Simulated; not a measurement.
# The band structure of Bi₂Te₃ quintuple layer bilayer

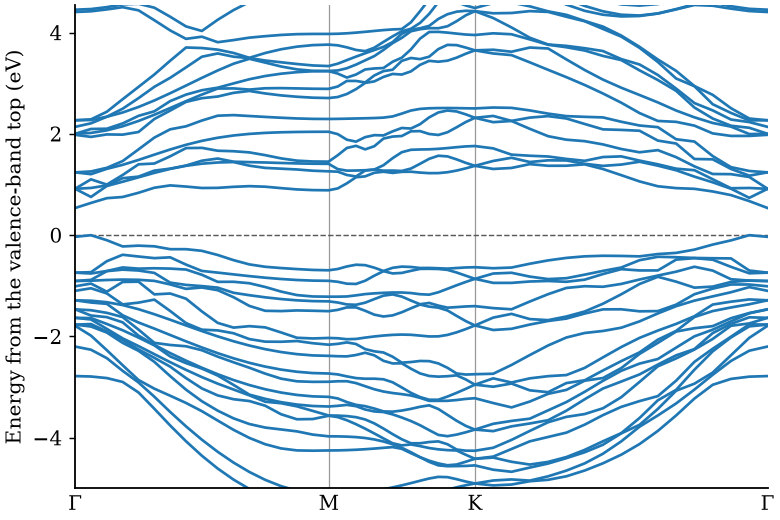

Bi₂Te₃ quintuple layer bilayer, with a = 4.294 Å in the plane. The plot shows bands calculated with the PBEsol functional (a plane-wave cutoff of 420 eV and 12 × 12 × 1 k-points). Zero is the top of the valence band.

Along this path the valence-band top lies between Γ and K (about 6 % of the way from Γ) and the conduction-band bottom at Γ. The gap between them is 0.54 eV and indirect; the smallest vertical gap is 0.57 eV, at Γ. Another maximum, between Γ and M (about 6 % of the way from Γ), lies only 1 meV lower. Spin–orbit coupling is left out.

| point | highest filled (eV) | lowest empty (eV) | difference (eV) |
| --- | --- | --- | --- |
| Γ | −0.03 | 0.54 | 0.57 |
| M | −0.69 | 0.89 | 1.58 |
| K | −0.63 | 1.37 | 2.00 |

The run (SCF, bands and DOS, PBEsol-D3(BJ), Bi2Te3, 10 atoms, k-mesh 12×12×1, cutoff 420 eV) took 2.4 min on 4 threads of AMD EPYC 7R13 (Zen 3), shared host.
